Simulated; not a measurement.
```sh
dft run in.yaml --threads 8 --pin off --events-out ev --progress --plain --max-ram 19148MiB
```

```yaml
crystal:
  periodic: [false, false, false]
  atoms:
    - {symbol: Si, position_ang: [-0.468943, -1.037010, -0.668620]}
    - {symbol: H, position_ang: [-0.566659, -2.362934, 0.002739]}
    - {symbol: H, position_ang: [-0.104368, -1.261371, -2.095123]}
    - {symbol: C, position_ang: [-2.075651, -0.116940, -0.539960]}
    - {symbol: O, position_ang: [0.710471, -0.155808, 0.053795]}
    - {symbol: Si, position_ang: [2.290605, -0.082682, 0.455653]}
    - {symbol: H, position_ang: [-2.346823, 0.047338, 0.505389]}
    - {symbol: H, position_ang: [-2.007824, 0.854875, -1.034175]}
    - {symbol: H, position_ang: [-2.879203, -0.686001, -1.015417]}
    - {symbol: H, position_ang: [3.138898, -0.131383, -0.764762]}
    - {symbol: H, position_ang: [2.528847, 1.193414, 1.173517]}
    - {symbol: H, position_ang: [2.654313, -1.223024, 1.338128]}
basis:
  gaussian: {orbitals: def2-TZVPP}
hamiltonian: {xc: {name: wB97M-V}}
```

What structure does this define?

The molecule is CH8OSi2. This geometry has Cs symmetry. Coordination: 2 Si tetrahedral; 1 C tetrahedral; 1 O bent.

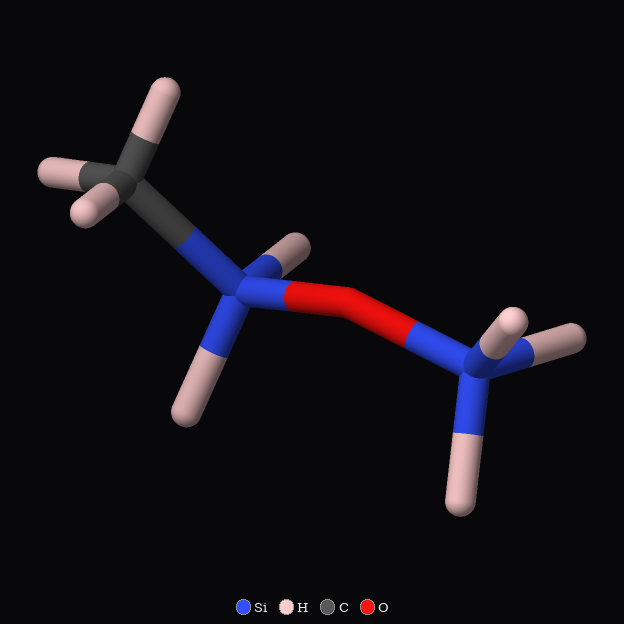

The wB97M-V/def2-TZVPP run behind this (12 atoms in its input) took 5.5 s of wall time on 8 threads of Arm Neoverse V1. The host was shared with other jobs. The program was a development build.
